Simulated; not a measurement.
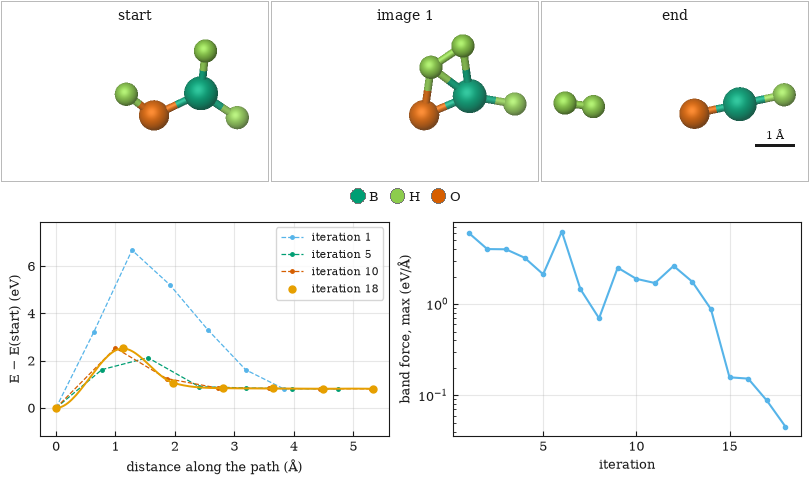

A search for the minimum-energy path of BH3O by the nudged elastic band. Images are numbered from 0 (start) to 6 (end). The plot follows the band through its iterations. A ball-and-stick model, seen at a tilt.

Level of theory: RKS PBE0-D4/def2-SVP. Set-up: 5 movable images; climbing image.

### Did the band converge, and can the barrier be trusted?

The run is converged, with reservations. The band converged in 18 iterations. The largest component of the band force went from 6 to 0.045 eV/Å. The climbing image converged on the top of the path. Its curvatures weren't checked. The largest force component is 0.35 eV/Å at the start and 0.49 eV/Å at the end; unless such forces sit on atoms held in place, that end is no minimum, and the barrier measured from it can be far off. The first iteration put the highest image at 6.68 eV. Forward barrier 2.52 eV, backward barrier 1.71 eV, with image 1 at the top; the reaction energy is +0.81 eV.

The run took 38 s on 2 threads of Arm Neoverse V2 (shared host).
